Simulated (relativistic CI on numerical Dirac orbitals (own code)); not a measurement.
```
atom Cr  Z=24  charge=4  electrons=20
nucleus A=52  rms_radius_fm=3.6452
hamiltonian dirac-coulomb  breit=on  qed=on  c_scale=1
orbitals kli  potential=per-configuration
slater_scale 0.8
correlation none
mixing on
configurations
  [Ar] 3d2
  [He] 2s2 2p5 3s2 3p6 3d3
end
absorption L2,3 T=300 lorentz=0.6 gauss=0.3
crystal_field Oh 10Dq=30150
```

Multiplet model: relativistic Dirac–Coulomb–Breit theory, one configuration a step, Slater integrals scaled by 0.8, 300 K, Voigt broadening (Lorentzian 0.6 eV, Gaussian 0.3 eV full widths), computed with a radial Dirac CI code.

The L₂,₃ X-ray absorption spectrum that results:

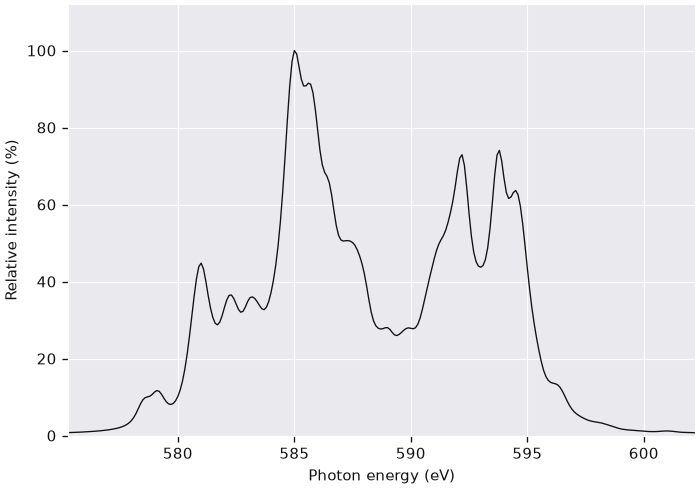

The main maxima lie at 579.1 eV (12), 581.0 eV (45), 582.3 eV (37), 583.2 eV (36), 585.0 eV (100), 585.6 eV (92), 592.2 eV (73), 593.8 eV (74) and 594.5 eV (64), heights in % of the largest; the centroid is at 588.2 eV. The ground state has S = 1.00.

Caveat: free-ion energies, so absolute edge positions are off by a few eV from solids.
